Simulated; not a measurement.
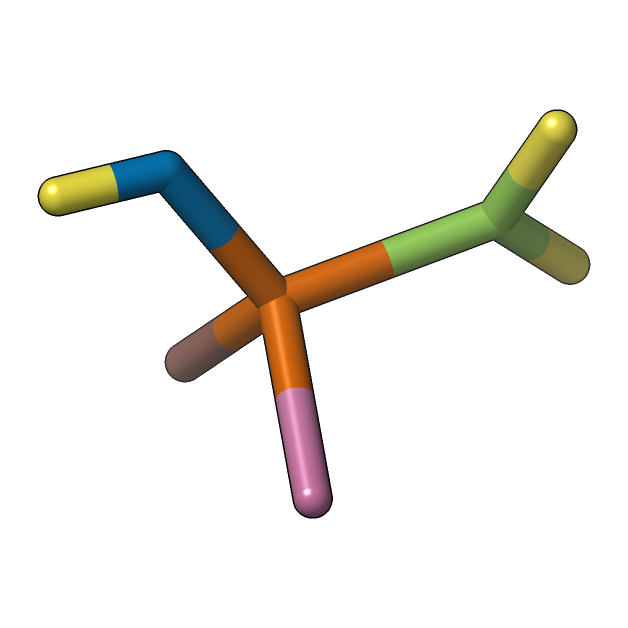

Rendered structure (stick style). Colours: boron green, silicon orange, oxygen blue, fluorine brown, chlorine pink, hydrogen yellow.

What does the picture show?

It has 8 atoms: 1 boron, 1 chlorine, 1 fluorine, 3 hydrogen, 1 oxygen and 1 silicon (BClFH₃OSi). Its SMILES string is `B[Si@@](O)(F)Cl`. It has no ring. Among its groups: Si–O bond, B–H bond. The point group is C1. Coordination: 1 B trigonal planar; 1 Si tetrahedral; 1 O bent.

The parts below concern this one geometry. Atoms keep their numbers from picture to picture. Computed geometry: PBE0-D4/def2-TZVP optimisation.

**Geometry**

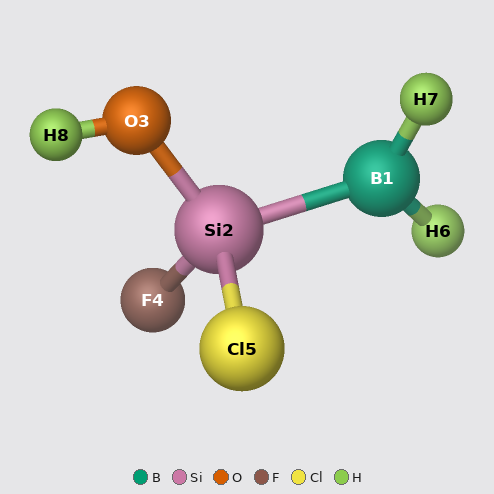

Atoms carry their numbers in the input.

Which atoms are bonded, and how long are the bonds?

| bond | length (Å) | order |
| --- | --- | --- |
| B1–Si2 | 1.994 | single |
| B1–H6 | 1.193 | single |
| B1–H7 | 1.193 | single |
| Si2–O3 | 1.624 | single |
| Si2–F4 | 1.594 | single |
| Si2–Cl5 | 2.059 | single |
| O3–H8 | 0.959 | single |

**Dipole moment**

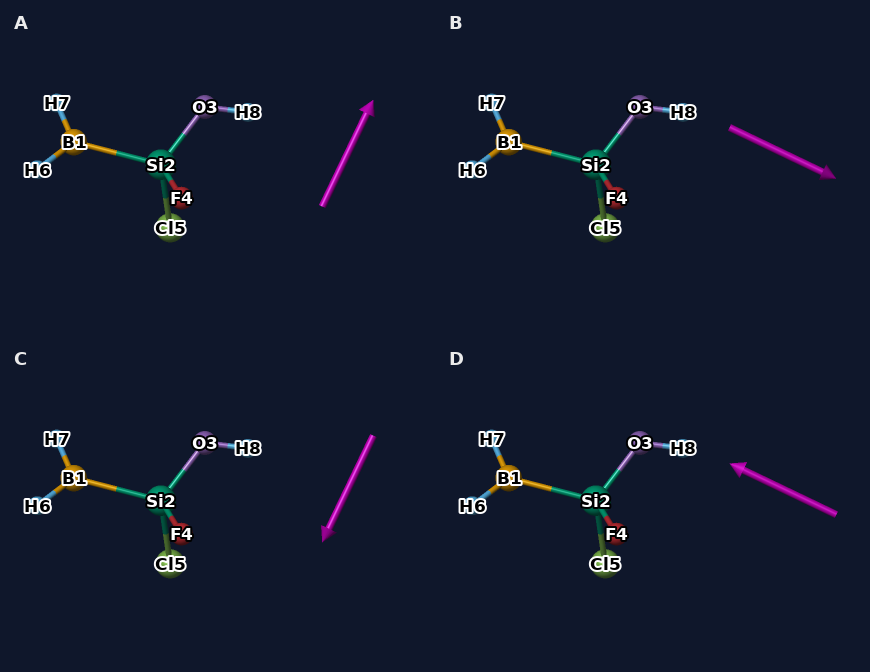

The same molecule four times, each with an arrow. Level of theory: RKS PBE-D4/def2-TZVPP.

> Which arrow points along the dipole moment, from the negative to the positive end?

A. The dipole moment is 1.00 D; it points from the side of Cl5, H6 to the side of H8 (the outermost atoms at the two ends).

**Vibrations**

Harmonic vibrations computed with RKS PBE0-D4/def2-TZVP at a stationary point of the same level.

> How many vibrational modes are there, and where do they lie?

18 modes: 116, 137, 193, 215, 246, 306, 341, 522, 644, 661, 796, 903, 912, 968, 1167, 2610, 2704, 3907 cm⁻¹.

**Charges**

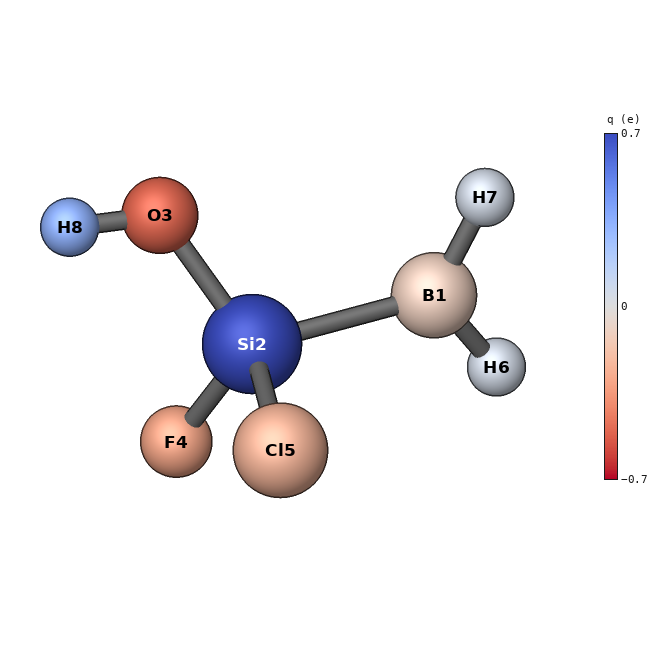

Atoms are coloured by their Mulliken charges. Method: RKS PBE0-D4/def2-TZVP.

> Which atom carries the highest charge (most positive or least negative)?

Si2 (0.70 e).

> And the lowest?

O3 (−0.50 e).

Give the Mulliken charges atom by atom.

```csv
atom,value (e)
B1,−0.11
Si2,0.70
O3,−0.50
F4,−0.29
Cl5,−0.23
H6,0.05
H7,0.05
H8,0.33
```

Mulliken values depend strongly on the basis set and can even reverse the polarity of a bond.

Wall time of the runs with 8 atoms in the input: PBE-D4/def2-TZVPP single point, 3.4 s; PBE0-D4/def2-TZVP vibrational analysis, 2.4 min; PBE0-D4/def2-TZVP relaxation, 3.1 min. They ran on 2 threads of Arm Neoverse V2. Launch command: `dft run in.yaml --threads 2 --pin off --events-out ev --progress --plain --max-ram 4352MiB`. The times give a sense of scale, and aren't a controlled comparison. The hosts were shared, so the times are rough. The program was a development build.
